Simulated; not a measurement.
# Sc4Mo: one candidate of a structure search, part 3 of 4

Where does this trial cell of Sc4Mo go when cell and atoms are let free, and does the end survive a random kick?

DFT PBE, scalar-relativistic, plane waves, PAW.

## 8. Random kick, then relaxation

Atoms are moved at random (σ = 0.1 Å a coordinate) and the cell is strained at random (σ = 1.5 % a component).

input.yaml reads:

```yaml
crystal:
  lattice:
    - [3.2359847366, -3.1944472452, 3.2395742276]
    - [3.1617952748, 3.1183590903, -3.2414729207]
    - [-0.0779868479, 6.2533948348, 6.4216356476]
  atoms:
    - { symbol: Sc, position: [0.2473390373, 0.2722275318, 0.2567553363] }
    - { symbol: Sc, position: [0.7818892497, 0.7479697534, 0.7513464486] }
    - { symbol: Sc, position: [1.02307718, 0.5298458419, 1.0057354463] }
    - { symbol: Sc, position: [0.4884380327, 0.024188512, 0.497138586] }
    - { symbol: Sc, position: [0.4675600729, 0.9720460125, -0.0134627816] }
    - { symbol: Sc, position: [0.9880940138, 0.479551367, 0.4974817238] }
    - { symbol: Sc, position: [0.726033758, 0.7161864001, 0.2496925445] }
    - { symbol: Sc, position: [0.2711027274, 0.2549763295, 0.7598106208] }
    - { symbol: Mo, position: [0.501281258, 0.4893450746, 0.4915557978] }
    - { symbol: Mo, position: [0.0051846702, 0.0136631772, 0.0039462774] }
basis:
  ecutwfc: 420
kpoints:
  mp_grid: { grid: [4, 4, 4] }
hamiltonian:
  xc: pbe
scf:
  occupations: { method: gaussian, width: 0.2 }
  lower_state_search: "off"
output:
  forces: true
  stress: true
  eigenvalues: true
relax:
  adjacent_minimum: "off"
  f_tol: 0.025
  max_steps: 60
  cell: { stress_tol: 0.25 }
```

Run with:

```
> dft run input.yaml --threads 1 --pin off --max-ram 2560MiB --backend cpu --events-out ev --progress --plain --runs-dir out
```

Log:

```text
Warning: RAYON_NUM_THREADS=1 ignored (pool sized by the plan → 1); use --threads N
[... 9 set-up lines as earlier in the session ...]
Crystal: 10 atoms, lattice volume = 259.287 Å³
Basis set: ecut = 420 eV, 5071 PW (Γ), exchange–correlation on 80×80×120 points (8 copies of the dense FFT grid, shifted against one another)
Bands: 70, of which v1, the nominal top of the filled ones, is band 58 counted from 1 (57 counted from 0)
Symmetry: 1 space group operations
Space group: P1 (ITA 1), of the structure as read, at distance tolerance 6.4e-5 Å
k-points: 36 of 64 (time reversal used)
[... 8 set-up lines as earlier in the session ...]
SCF iter   1: F=—  HF=-26992.427051 eV  |F-HF|=—  |Δ(HF+E_count)|=         —  Δρ=6.92e-3  dr2=3.03e-1  ethr=1.77e-3  ⟨swp⟩=6.5  Hψ=9221  notcnv=0
preconditioner: auto → Kerker (q_TF=auto, 2.386 Å⁻¹)  [metal: Δε(μ)=0.013 eV  Ē_g=2.203 eV  σ=0.200 eV  W_gap=0.04  n_scr=48 (ndim 8)  ℏωp=13.8 eV  f_vac=0.000  D(μ)=10.01/eV (n_scr^D=82)]
SCF iter   2: F=—  HF=-26992.413812 eV  |F-HF|=—  |Δ(HF+E_count)|=   1.32e-2  Δρ=2.95e-3  dr2=4.80e-2  ethr=2.61e-4  ⟨swp⟩=1.2  Hψ=2922  notcnv=0
SCF iter   3: F=—  HF=-26992.412789 eV  |F-HF|=—  |Δ(HF+E_count)|=   1.02e-3  Δρ=8.39e-4  dr2=2.18e-3  ethr=4.14e-5  ⟨swp⟩=2.0  Hψ=3020  notcnv=0
SCF iter   4: F=—  HF=-26992.413073 eV  |F-HF|=—  |Δ(HF+E_count)|=   2.85e-4  Δρ=2.84e-4  dr2=4.55e-4  ethr=1.88e-6  ⟨swp⟩=2.0  Hψ=3164  notcnv=0
SCF iter   5: F=—  HF=-26992.413059 eV  |F-HF|=—  |Δ(HF+E_count)|=   1.42e-5  Δρ=8.01e-5  dr2=3.46e-5  ethr=3.92e-7  ⟨swp⟩=2.0  Hψ=3045  notcnv=0
SCF iter   6: F=—  HF=-26992.413115 eV  |F-HF|=—  |Δ(HF+E_count)|=   5.57e-5  Δρ=2.76e-5  dr2=4.64e-6  ethr=2.98e-8  ⟨swp⟩=2.0  Hψ=3130  notcnv=0
SCF iter   7: F=—  HF=-26992.413114 eV  |F-HF|=—  |Δ(HF+E_count)|=   3.15e-7  Δρ=9.62e-6  dr2=5.05e-7  ethr=4.00e-9  ⟨swp⟩=2.0  Hψ=3117  notcnv=0
SCF iter   8: F=-26992.413114 eV  HF=-26992.413114 eV  |F-HF|=5.92e-8  |Δ(HF+E_count)|=   2.51e-8  Δρ=3.66e-6  dr2=8.77e-8  ethr=8.62e-11  ⟨swp⟩=9.9  Hψ=9294  notcnv=0
SCF 1 converged in 8 iterations: F = -26992.413114 eV  dr2 = 8.77e-8
relax step   1: F+E_penalty+E_count = -26992.41311437 eV  Δ(F+E_penalty+E_count) = +0.000e0 eV  max|allowed force component| = 1.077e0 eV/Å  Δτ_max = 0.0000 Å  P = +0.461 GPa  Ω = 259.287 Å³  (8 SCF iters, dr2 threshold 1.00e-7 eV, accepted)
Crystal: 10 atoms, lattice volume = 254.148 Å³
Basis set: ecut = 420 eV, 4967 PW (Γ), exchange–correlation on 80×80×120 points (8 copies of the dense FFT grid, shifted against one another)
[... 2 set-up lines as earlier in the session ...]
iter 1 solved again at ethr=3.09e-3 eV; its pass at ethr=3.10e-3 eV (dr2=3.59e0 eV) is discarded
SCF iter   1: F=—  HF=-26993.604353 eV  |F-HF|=—  |Δ(HF+E_count)|=         —  Δρ=2.14e-2  dr2=3.60e0  ethr=3.09e-3  ⟨swp⟩=1.0  Hψ=13442  notcnv=0
preconditioner: auto → Kerker (q_TF=auto, 2.394 Å⁻¹)  [metal: Δε(μ)=0.004 eV  Ē_g=2.212 eV  σ=0.200 eV  W_gap=0.01  n_scr=46 (ndim 8)  ℏωp=14.0 eV  f_vac=0.000  D(μ)=10.03/eV (n_scr^D=82)]
SCF iter   2: F=—  HF=-26993.132209 eV  |F-HF|=—  |Δ(HF+E_count)|=   4.72e-1  Δρ=9.53e-3  dr2=7.37e-1  ethr=3.09e-3  ⟨swp⟩=1.4  Hψ=2545  notcnv=0
SCF iter   3: F=—  HF=-26992.993051 eV  |F-HF|=—  |Δ(HF+E_count)|=   1.39e-1  Δρ=1.59e-3  dr2=1.83e-2  ethr=6.35e-4  ⟨swp⟩=2.0  Hψ=3179  notcnv=0
SCF iter   4: F=—  HF=-26992.989975 eV  |F-HF|=—  |Δ(HF+E_count)|=   3.08e-3  Δρ=6.38e-4  dr2=2.61e-3  ethr=1.57e-5  ⟨swp⟩=2.0  Hψ=3122  notcnv=0
SCF iter   5: F=—  HF=-26992.989422 eV  |F-HF|=—  |Δ(HF+E_count)|=   5.53e-4  Δρ=1.48e-4  dr2=1.12e-4  ethr=2.25e-6  ⟨swp⟩=2.0  Hψ=3209  notcnv=0
SCF iter   6: F=—  HF=-26992.989489 eV  |F-HF|=—  |Δ(HF+E_count)|=   6.71e-5  Δρ=5.93e-5  dr2=1.64e-5  ethr=9.66e-8  ⟨swp⟩=2.2  Hψ=3450  notcnv=0
SCF iter   7: F=—  HF=-26992.989487 eV  |F-HF|=—  |Δ(HF+E_count)|=   2.00e-6  Δρ=1.51e-5  dr2=1.00e-6  ethr=1.42e-8  ⟨swp⟩=2.0  Hψ=3165  notcnv=0
SCF iter   8: F=-26992.989487 eV  HF=-26992.989487 eV  |F-HF|=7.00e-8  |Δ(HF+E_count)|=   1.26e-7  Δρ=5.24e-6  dr2=1.40e-7  ethr=8.62e-10  ⟨swp⟩=8.1  Hψ=9455  notcnv=0
SCF 2 converged in 8 iterations: F = -26992.989487 eV  dr2 = 1.40e-7
relax step   2: F+E_penalty+E_count = -26992.98948702 eV  Δ(F+E_penalty+E_count) = -5.764e-1 eV  max|allowed force component| = 4.088e-1 eV/Å  Δτ_max = 0.1944 Å  P = +0.692 GPa  Ω = 254.148 Å³  energy of the carried Pulay correction = +8.145e-4 eV  (8 SCF iters, dr2 threshold 1.00e-6 eV, accepted)
Crystal: 10 atoms, lattice volume = 252.504 Å³
Basis set: ecut = 420 eV, 4929 PW (Γ), exchange–correlation on 80×80×120 points (8 copies of the dense FFT grid, shifted against one another)
iter 1 solved again at ethr=2.67e-4 eV; its pass at ethr=3.10e-3 eV (dr2=3.10e-1 eV) is discarded
SCF iter   1: F=—  HF=-26993.632601 eV  |F-HF|=—  |Δ(HF+E_count)|=         —  Δρ=7.97e-3  dr2=3.10e-1  ethr=2.67e-4  ⟨swp⟩=1.0  Hψ=12516  notcnv=0
preconditioner: auto → Kerker (q_TF=auto, 2.397 Å⁻¹)  [metal: Δε(μ)=0.030 eV  Ē_g=2.194 eV  σ=0.200 eV  W_gap=0.09  n_scr=46 (ndim 8)  ℏωp=14.0 eV  f_vac=0.000  D(μ)=10.27/eV (n_scr^D=84)]
SCF iter   2: F=—  HF=-26993.606994 eV  |F-HF|=—  |Δ(HF+E_count)|=   2.56e-2  Δρ=3.72e-3  dr2=5.66e-2  ethr=2.67e-4  ⟨swp⟩=1.0  Hψ=2520  notcnv=0
SCF iter   3: F=—  HF=-26993.604875 eV  |F-HF|=—  |Δ(HF+E_count)|=   2.12e-3  Δρ=8.86e-4  dr2=2.87e-3  ethr=4.88e-5  ⟨swp⟩=2.0  Hψ=3162  notcnv=0
SCF iter   4: F=—  HF=-26993.605207 eV  |F-HF|=—  |Δ(HF+E_count)|=   3.32e-4  Δρ=2.34e-4  dr2=2.80e-4  ethr=2.48e-6  ⟨swp⟩=2.0  Hψ=3176  notcnv=0
SCF iter   5: F=—  HF=-26993.605216 eV  |F-HF|=—  |Δ(HF+E_count)|=   8.62e-6  Δρ=6.21e-5  dr2=2.01e-5  ethr=2.41e-7  ⟨swp⟩=2.0  Hψ=3186  notcnv=0
SCF iter   6: F=—  HF=-26993.605211 eV  |F-HF|=—  |Δ(HF+E_count)|=   4.67e-6  Δρ=2.42e-5  dr2=2.69e-6  ethr=1.73e-8  ⟨swp⟩=2.1  Hψ=4046  notcnv=0
SCF iter   7: F=-26993.605211 eV  HF=-26993.605211 eV  |F-HF|=8.80e-8  |Δ(HF+E_count)|=   3.13e-7  Δρ=7.57e-6  dr2=2.59e-7  ethr=8.62e-10  ⟨swp⟩=7.1  Hψ=9652  notcnv=0
SCF 3 converged in 7 iterations: F = -26993.605211 eV  dr2 = 2.59e-7
relax step   3: F+E_penalty+E_count = -26993.60521071 eV  Δ(F+E_penalty+E_count) = -6.157e-1 eV  max|allowed force component| = 8.528e-1 eV/Å  Δτ_max = 0.2000 Å  P = +0.411 GPa  Ω = 252.504 Å³  energy of the carried Pulay correction = +1.081e-3 eV  (7 SCF iters, dr2 threshold 1.00e-6 eV, accepted)
[... 13 lines left out ...]
relax step   4: F+E_penalty+E_count = -26994.75859989 eV  Δ(F+E_penalty+E_count) = -1.153e0 eV  max|allowed force component| = 9.451e-1 eV/Å  Δτ_max = 0.1937 Å  P = -0.110 GPa  Ω = 249.569 Å³  energy of the carried Pulay correction = +1.563e-3 eV  (8 SCF iters, dr2 threshold 1.00e-6 eV, accepted)
[... 13 lines left out ...]
relax step   5: F+E_penalty+E_count = -26995.84493663 eV  Δ(F+E_penalty+E_count) = -1.086e0 eV  max|allowed force component| = 7.285e-1 eV/Å  Δτ_max = 0.1988 Å  P = -1.161 GPa  Ω = 247.893 Å³  energy of the carried Pulay correction = +1.844e-3 eV  (8 SCF iters, dr2 threshold 1.00e-6 eV, accepted)
[... 12 lines left out ...]
relax step   6: F+E_penalty+E_count = -26996.33003663 eV  Δ(F+E_penalty+E_count) = -4.851e-1 eV  max|allowed force component| = 3.782e-1 eV/Å  Δτ_max = 0.1908 Å  P = -0.568 GPa  Ω = 241.435 Å³  energy of the carried Pulay correction = +2.952e-3 eV  (7 SCF iters, dr2 threshold 1.00e-6 eV, accepted)
[... 12 lines left out ...]
relax step   7: F+E_penalty+E_count = -26996.47711733 eV  Δ(F+E_penalty+E_count) = -1.471e-1 eV  max|allowed force component| = 7.054e-2 eV/Å  Δτ_max = 0.2000 Å  P = +0.291 GPa  Ω = 236.262 Å³  energy of the carried Pulay correction = +3.877e-3 eV  (7 SCF iters, dr2 threshold 1.00e-6 eV, accepted)
[... 11 lines left out ...]
relax step   8: F+E_penalty+E_count = -26996.48550353 eV  Δ(F+E_penalty+E_count) = -8.386e-3 eV  max|allowed force component| = 8.253e-3 eV/Å  Δτ_max = 0.0331 Å  P = -0.008 GPa  Ω = 237.624 Å³  energy of the carried Pulay correction = +3.630e-3 eV  (6 SCF iters, dr2 threshold 7.76e-7 eV, accepted)
Basis set: ecut = 420 eV, 4619 PW (Γ), exchange–correlation on 72×72×120 points (8 copies of the dense FFT grid, shifted against one another)
[... 1 set-up line as earlier in the session ...]
iter 1 solved again at ethr=3.74e-6 eV; its pass at ethr=3.10e-3 eV (dr2=4.33e-3 eV) is discarded
SCF iter   1: F=—  HF=-26996.482704 eV  |F-HF|=—  |Δ(HF+E_count)|=         —  Δρ=1.38e-4  dr2=6.16e-6  ethr=3.74e-6  ⟨swp⟩=3.6  Hψ=13618  notcnv=0
eigensolver tolerance schedule: the retry pair's looser diagonalisation over-reported the residual by 702.17 of it (diagonalisation noise at 5.54 of the residual, at the tolerance the schedule requests for it); recorded, not acted on — ethr = c·dr2/N_el stays at c = 1.0e-1
preconditioner: auto → Kerker (q_TF=auto, 2.421 Å⁻¹)  [metal: Δε(μ)=0.037 eV  Ē_g=2.353 eV  σ=0.200 eV  W_gap=0.10  n_scr=46 (ndim 8)  ℏωp=14.5 eV  f_vac=0.000  D(μ)=10.01/eV (n_scr^D=82)]
SCF iter   2: F=—  HF=-26996.482486 eV  |F-HF|=—  |Δ(HF+E_count)|=   2.18e-4  Δρ=7.32e-5  dr2=1.77e-6  ethr=5.31e-9  ⟨swp⟩=2.4  Hψ=4655  notcnv=0
SCF iter   3: F=—  HF=-26996.482489 eV  |F-HF|=—  |Δ(HF+E_count)|=   2.61e-6  Δρ=8.45e-6  dr2=2.34e-7  ethr=1.53e-9  ⟨swp⟩=2.0  Hψ=4572  notcnv=0
SCF iter   4: F=—  HF=-26996.482489 eV  |F-HF|=—  |Δ(HF+E_count)|=   4.11e-9  Δρ=2.19e-6  dr2=2.24e-8  ethr=2.02e-10  ⟨swp⟩=2.0  Hψ=2964  notcnv=0
SCF iter   5: F=—  HF=-26996.482489 eV  |F-HF|=—  |Δ(HF+E_count)|=   2.02e-9  Δρ=8.38e-7  dr2=5.34e-9  ethr=1.93e-11  ⟨swp⟩=1.8  Hψ=2588  notcnv=0
SCF iter   6: F=-26996.482489 eV  HF=-26996.482489 eV  |F-HF|=1.09e-10  |Δ(HF+E_count)|=  8.84e-10  Δρ=2.02e-7  dr2=2.07e-10  ethr=2.16e-12  ⟨swp⟩=4.2  Hψ=7370  notcnv=0
SCF 9 converged in 6 iterations: F = -26996.482489 eV  dr2 = 2.07e-10
relax step   9: F+E_penalty+E_count = -26996.48248867 eV  Δ(F+E_penalty+E_count) = +3.015e-3 eV  max|allowed force component| = 8.312e-3 eV/Å  Δτ_max = 0.0000 Å  P = -0.015 GPa  Ω = 237.624 Å³  stress off target by 5.86e-2 GPa  SCF on the basis re-selected at this cell (its energy is not comparable with the rows above)  (6 SCF iters)
basis re-selected at this cell: Δ(F+E_penalty+E_count) = +3.015e-3 eV, ΔP = -0.007 GPa vs the last step (what re-selecting the basis moved, of the pressure what is left beyond the Pulay correction that the steps carried, after the strain that the cell walked since its last selection, with what the two solves' SCF thresholds leave and, on support functions, any second-order correction that the steps lacked; it is no measure of the basis error at this ecutwfc). The dense FFT grid was sized anew with the basis: this SCF ran on 36×36×60 points, the steps before it on 40×40×60, so part of this shift can come from that change (see relax.cell in the input reference). This SCF's stress stands 5.86e-2 GPa from its target on what of the cell is left free (relax.cell.stress_tol is 2.50e-1 GPa) and its largest allowed force component is 8.31e-3 eV/Å (relax.f_tol is 2.50e-2 eV/Å): within both
SCF converged after 6 iterations
Free energy (F): -26996.482489 eV
Harris-Foulkes:  -26996.482489 eV  (|F-HF|=1.09e-10)
Internal energy: -26996.282319 eV  (E = F + TS)
E sigma→0 (E₀):  -26996.382404 eV
Entropy (-TS):   -0.200169 eV (-20.017 meV/atom)
Fermi energy:    10.268427 eV
--- Per-component energies (eV) ---
  E_band       = -1653.012010
  E_kinetic    = 2969.816690
  E_local      = -9595.016674  (includes V_loc(G=0)·N_el)
  E_nonlocal   = 958.065516
  E_hartree    = 3360.617532
  E_xc         = -1198.864713
  E_vxc        = -1487.561334  (∫ρ·V_xc dr)
  E_paw        = -14048.650354  (= ΣΔE_a)
  E_vpaw       = -1219.551629  (= ΣTr[D̂ρ^β])
  E_aug_tail   = 0.000176  (compensation charges beyond the density's cutoff)
  E_ewald      = -9442.250492
  E_smearing   = -0.200169  (= −TS)
  E_closure    = -0.000000  (closes the sum)
  Σ components = -26996.482489   (vs F -26996.482489, Δ=0.00e0)
--- Forces (eV/Å), atoms counted from 1 ---
  atom   1  Sc    -0.00119278     0.00117496     0.00140860
  atom   2  Sc     0.00097498     0.00811497     0.00480790
  atom   3  Sc    -0.00351167     0.00220314    -0.00028619
  atom   4  Sc     0.00216925    -0.00117513    -0.00308765
  atom   5  Sc     0.00325941     0.00228210     0.00063225
  atom   6  Sc    -0.00831239    -0.00175966     0.00353673
  atom   7  Sc     0.00027819    -0.00243809    -0.00648116
  atom   8  Sc    -0.00438533    -0.00471985     0.00196142
  atom   9  Mo     0.00619755    -0.00190522     0.00184428
  atom  10  Mo     0.00452236    -0.00177741    -0.00433630
  max |Σ_I F_I| component: 4.28e-7 eV/Å
--- Stress (GPa, compression-positive) ---
       -0.024608       0.002504      -0.001806
        0.002504       0.030743       0.026094
       -0.001806       0.026094      -0.050835
  P = ⅓ Tr σ = -0.0149 GPa (-0.149 kbar)
--- Band table (eV; the first three rows and the last of 36) ---
  k-point 0: bands = ["-49.6053", "-49.6046", "-39.2275", "-39.2049", "-39.2001", "-39.1848", "-39.1777", "-39.1762", "-39.1735", "-39.1711", "-23.8397", "-23.8296", "-23.8048", "-23.7952", "-23.7565", "-23.7440", "-18.0224", "-18.0187", "-17.9950", "-17.9935", "-17.9321", "-17.9281", "-17.9179", "-17.8891", "-17.8601", "-17.8587", "-17.8549", "-17.8305", "-17.8134", "-17.7973", "-17.7854", "-17.7789", "-17.7527", "-17.6946", "-17.6789", "-17.6773", "-17.6745", "-17.6729", "-17.6665", "-17.6629", "5.0900", "6.8448", "7.5571", "8.3638", "8.4702", "8.5866", "8.5946", "8.6329", "8.7532", "8.7554", "8.9560", "9.0380", "9.4205", "9.5480", "9.5980", "9.6575", "10.0269", "10.2918", "10.6029", "10.7310", "10.8631", "10.8852", "10.9507", "10.9839", "11.0555", "11.2604", "11.3863", "11.6612", "11.6708", "11.8072"]
  k-point 1: bands = ["-49.6053", "-49.6046", "-39.2256", "-39.2124", "-39.1931", "-39.1852", "-39.1778", "-39.1755", "-39.1741", "-39.1722", "-23.8386", "-23.8314", "-23.8029", "-23.7961", "-23.7549", "-23.7460", "-18.0229", "-18.0203", "-17.9960", "-17.9958", "-17.9295", "-17.9181", "-17.9099", "-17.8968", "-17.8748", "-17.8702", "-17.8425", "-17.8220", "-17.8168", "-17.7891", "-17.7883", "-17.7680", "-17.7564", "-17.6920", "-17.6906", "-17.6800", "-17.6763", "-17.6697", "-17.6687", "-17.6616", "5.2431", "6.3283", "7.9243", "8.3749", "8.4035", "8.4786", "8.6000", "8.6547", "8.8174", "8.9251", "8.9740", "9.0671", "9.4464", "9.5537", "9.6549", "9.7471", "10.0083", "10.3905", "10.3992", "10.6354", "10.7073", "10.7305", "10.8408", "11.0312", "11.2204", "11.3007", "11.3552", "11.6871", "11.7214", "11.8222"]
  k-point 2: bands = ["-49.6053", "-49.6046", "-39.2205", "-39.2202", "-39.1872", "-39.1871", "-39.1766", "-39.1762", "-39.1742", "-39.1738", "-23.8355", "-23.8351", "-23.7991", "-23.7988", "-23.7508", "-23.7505", "-18.0226", "-18.0226", "-17.9976", "-17.9975", "-17.9175", "-17.9169", "-17.8933", "-17.8932", "-17.8925", "-17.8924", "-17.8283", "-17.8282", "-17.8053", "-17.8050", "-17.7719", "-17.7717", "-17.7284", "-17.7276", "-17.6842", "-17.6840", "-17.6748", "-17.6745", "-17.6635", "-17.6631", "5.6808", "5.6818", "8.1772", "8.1779", "8.4264", "8.4270", "8.7265", "8.7281", "8.9221", "8.9238", "9.0082", "9.0095", "9.5164", "9.5170", "9.8992", "9.9019", "10.0300", "10.0323", "10.4111", "10.4132", "10.7461", "10.7476", "10.8767", "10.8769", "11.2281", "11.2291", "11.5064", "11.5089", "11.8347", "11.8355"]
  k-point 35: bands = ["-49.6051", "-49.6044", "-39.2032", "-39.2026", "-39.1979", "-39.1975", "-39.1832", "-39.1825", "-39.1767", "-39.1762", "-23.8255", "-23.8250", "-23.7885", "-23.7883", "-23.7391", "-23.7387", "-18.0340", "-18.0338", "-18.0011", "-18.0008", "-17.9438", "-17.9435", "-17.8977", "-17.8969", "-17.8460", "-17.8458", "-17.8281", "-17.8275", "-17.8113", "-17.8109", "-17.7890", "-17.7886", "-17.7592", "-17.7585", "-17.6880", "-17.6877", "-17.6752", "-17.6748", "-17.6672", "-17.6669", "7.3730", "7.3733", "7.8260", "7.8276", "8.2047", "8.2051", "8.5284", "8.5299", "8.8678", "8.8686", "9.0959", "9.0962", "9.4326", "9.4330", "9.4751", "9.4769", "9.7822", "9.7845", "10.3792", "10.3807", "10.5084", "10.5099", "10.7533", "10.7543", "11.2176", "11.2214", "11.4219", "11.4260", "11.7138", "11.7164"]
--- Relaxed structure (8 steps of the walk, 8 accepted, 1 SCFs on fresh bases) ---
  F+E_penalty+E_count = -26996.48248867 eV   max|allowed force component| = 8.312e-3 eV/Å   (the final SCF, on the basis selected at the relaxed cell)
  cell:  # Å, volume = 237.6243 Å³
    - [3.2084496797741915, -3.1047356915608635, 2.982578343483027]
    - [3.2067347566896003, 3.1055636571995797, -2.9823524459496733]
    - [-0.0015540225914783593, 6.20862407784009, 5.9655454438268665]
  atoms:
    - { symbol: Sc, position: [0.3603364196024569, 0.3315126748902974, 0.20875895729354182] }
    - { symbol: Sc, position: [0.860359331200673, 0.8313929365638626, 0.7086278534112577] }
    - { symbol: Sc, position: [0.8629330987501398, 0.44513731962683933, 1.014196177786482] }
    - { symbol: Sc, position: [0.36304352697299913, -0.05474248613839677, 0.5145965087143591] }
    - { symbol: Sc, position: [0.4453801380920604, 0.8629432275830007, -0.014481807506988048] }
    - { symbol: Sc, position: [0.9453301605497525, 0.36323421375420356, 0.4854832488402101] }
    - { symbol: Sc, position: [0.8315174492612836, 0.860124237496769, 0.291396798595261] }
    - { symbol: Sc, position: [0.33107725593132653, 0.36063571970056885, 0.7912467914992093] }
    - { symbol: Mo, position: [0.49983372545584354, 0.49994763706164935, 0.5000529059772396] }
    - { symbol: Mo, position: [0.00018889418346460735, -0.0001854805387942316, 0.0001225652894263803] }
```

Wall time 6.9 min (1 thread of Intel Xeon Platinum 8488C (Sapphire Rapids), shared host); peak memory 0.82 GiB.

The steps of the relaxation:

```csv
step,E - E(step 1) (eV/cell),largest force component (eV/Å),pressure (GPa),volume (Å³)
1,0.0000,1.0774,0.46,259.29
2,-0.5764,0.4088,0.69,254.15
3,-1.1921,0.8528,0.41,252.50
4,-2.3455,0.9451,-0.11,249.57
5,-3.4318,0.7285,-1.16,247.89
6,-3.9169,0.3782,-0.57,241.44
7,-4.0640,0.0705,0.29,236.26
8,-4.0724,0.0083,-0.01,237.62
9,-4.0694,0.0083,-0.01,237.62
```

Step 1 is the start. Step 9 repeats the geometry before it on a plane-wave basis chosen anew for that cell, so its energy need not be comparable with the rows above.

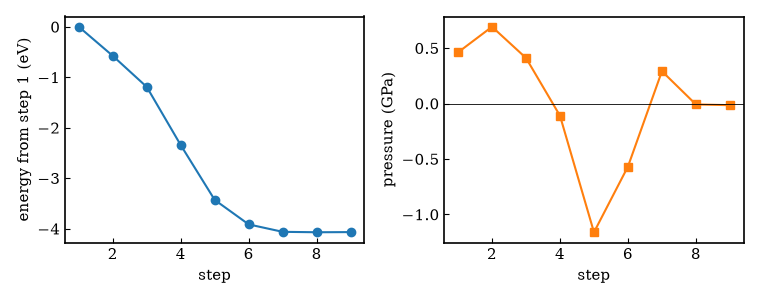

Energy and pressure along the relaxation.

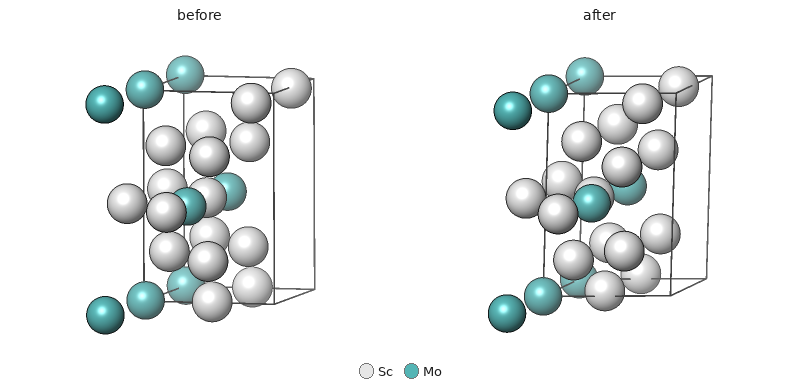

The structure before (left) and after (right) the relaxation, drawn at the same scale.

|  | before | after | change |
| --- | --- | --- | --- |
| a (Å) | 5.583 | 5.369 | -3.8 % |
| b (Å) | 5.498 | 5.369 | -2.4 % |
| c (Å) | 8.964 | 8.610 | -3.9 % |
| α (°) | 91.82 | 88.16 | -4.0 % |
| β (°) | 89.34 | 91.84 | +2.8 % |
| γ (°) | 109.47 | 106.63 | -2.6 % |
| volume (Å³/atom) | 25.93 | 23.76 | -8.4 % |
| shortest distance (Å) | 2.537 | 2.702 | +6.5 % |
| space group (0.01 Å) | P1 | I222 | changed |

Against the unmoved cell on the same mesh the energy changed by -353.7 meV/atom and the volume by -7.6 %. At a tolerance of 0.1 Å, which suits this loose relaxation, its space group is I222. The end is relaxed again on a finer mesh, to see whether the gain is real. In a metal a coarse mesh leaves noise of tens of meV/atom between unlike cells.

[end of part 3 of 4]
